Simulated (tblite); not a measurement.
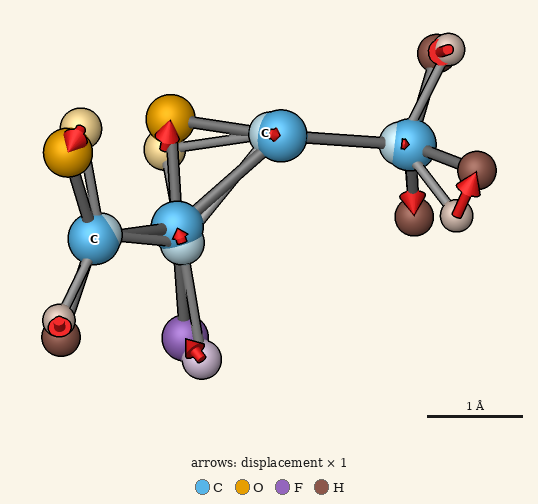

This is a relaxation of C4H4FO2 (multiplicity 2). The starting structure is drawn faded, the final one solid; red arrows show the displacements, at their true length. The two geometries are superimposed by the best rigid fit.

The picture is a ball-and-stick view, seen at a tilt.

These are results of tblite, GFN2-xTB geometry optimisation, gas phase, not measurements. 

Which element moves most?

Hydrogen: up to 0.73 Å, against 0.38 Å for oxygen.

What happened in the run?

The energy falls by 8.67 kcal/mol in 85 geometry steps. The atom that moves furthest after the best rigid fit is an H atom (0.73 Å). Largest moves by element: H 0.73 Å, O 0.38 Å, F 0.31 Å, C 0.18 Å. Among the contacts that change: C–H 1.137 → 1.088 Å, C–O 1.238 → 1.195 Å, C–O 1.401 → 1.368 Å, C–H 1.124 → 1.096 Å. Among the angles between lasting bonds that change: C–C–C 113.3° → 124.1°, C–C–H 121.2° → 112.0°, C–C–C 124.5° → 132.9°. Among other motions, torsion angles change about C–C by about 50°.

Cost: the GFN2-xTB geometry optimisation behind this (11 atoms in its input) took 0.33 s of wall time on one thread of Arm Neoverse V1, with a peak memory of 0.23 GiB. The host was shared, so the time is rough.
